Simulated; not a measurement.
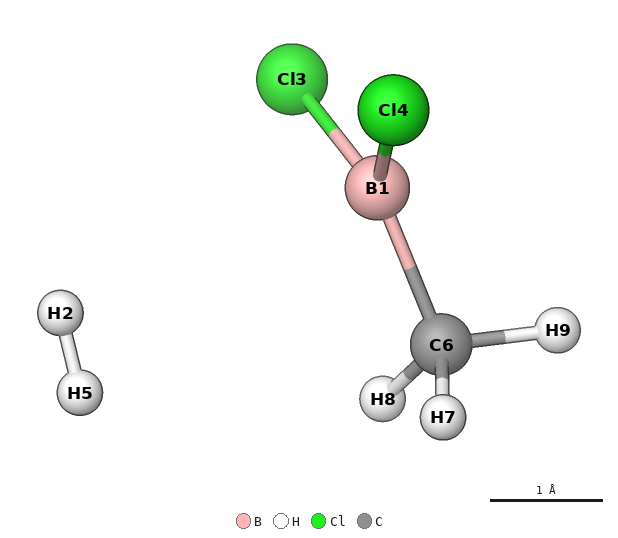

Numbered structure. Computed geometry: PBE0-D4/def2-TZVP optimisation. No frequency run is at hand to confirm it as a minimum.

Give the bond lengths.

```csv
bond,length (Å)
B1–Cl3,1.751
B1–Cl4,1.751
B1–C6,1.551
H2–H5,0.746
C6–H7,1.091
C6–H8,1.091
C6–H9,1.098
```

The PBE0-D4/def2-TZVP run behind this (9 atoms in its input) took 44 s on 4 threads of virtual AMD Turin. The host was shared with other jobs. The program was a development build.
